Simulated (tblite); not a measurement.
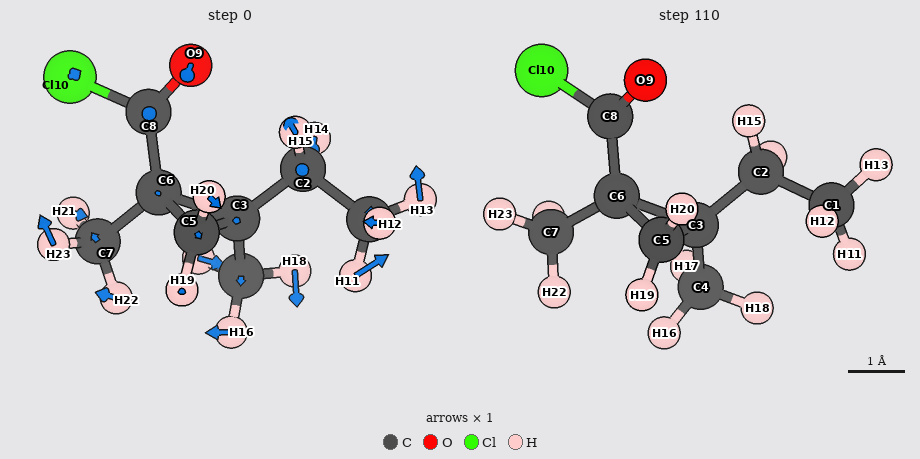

The structure of C8H13ClO before (left) and after (right) a relaxation, at one scale. The blue arrows give the displacements, at their true length.

A ball-and-stick model, seen at a tilt.

The calculation used GFN2-xTB geometry optimisation, gas phase (tblite 0.8.0). 

What changed between the two?

Over 110 geometry steps the energy falls by 101.0 kJ/mol. The atom that moves furthest after the best rigid fit is H18 (0.86 Å). By element the largest moves are H 0.86 Å, O 0.76 Å, C 0.40 Å, Cl 0.34 Å. Some distances before and after: C3–C6 1.501 → 1.550 Å, C7–H23 1.136 → 1.088 Å, C1–H12 1.129 → 1.087 Å, C5–H20 1.119 → 1.080 Å. Bond angles that change, for instance: C5–C6–C8 124.5° → 114.9°, C5–C6–C7 111.4° → 119.4°, H21–C7–H22 115.9° → 108.6°. Among other motions, torsion angles change about C1–C2 by about 40°, C3–C4 by about 40°, C6–C7 by about 35°. Cost: 1.2 s on 1 thread of Arm Neoverse V1, with other jobs on the host.
